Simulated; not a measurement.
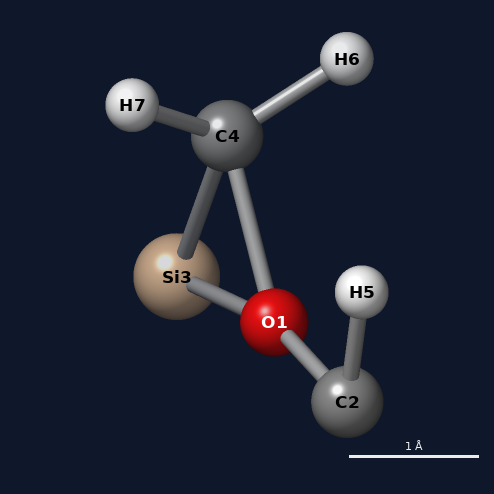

The atoms are numbered. The species has charge −1 and is a spin singlet. Computed geometry: PBE-D4/def2-SVPD optimisation. No frequency run is at hand to confirm it as a minimum.

Estimate the angles C2–O1–Si3, C2–O1–C4, Si3–O1–C4, O1–C2–H5, O1–Si3–C4, O1–C4–Si3, O1–C4–H6, Si3–C4–H6, H6–C4–H7.

```tsv
angle	degrees
C2–O1–Si3	163.7
C2–O1–C4	127.3
Si3–O1–C4	69.0
O1–C2–H5	102.7
O1–Si3–C4	45.8
O1–C4–Si3	65.2
O1–C4–H6	107.7
Si3–C4–H6	124.5
H6–C4–H7	110.4
```

The calculation behind this (7 atoms in its input) took 23 s of wall time on 2 threads of Arm Neoverse V2. The host was shared, so the time is rough. The program was a development build.
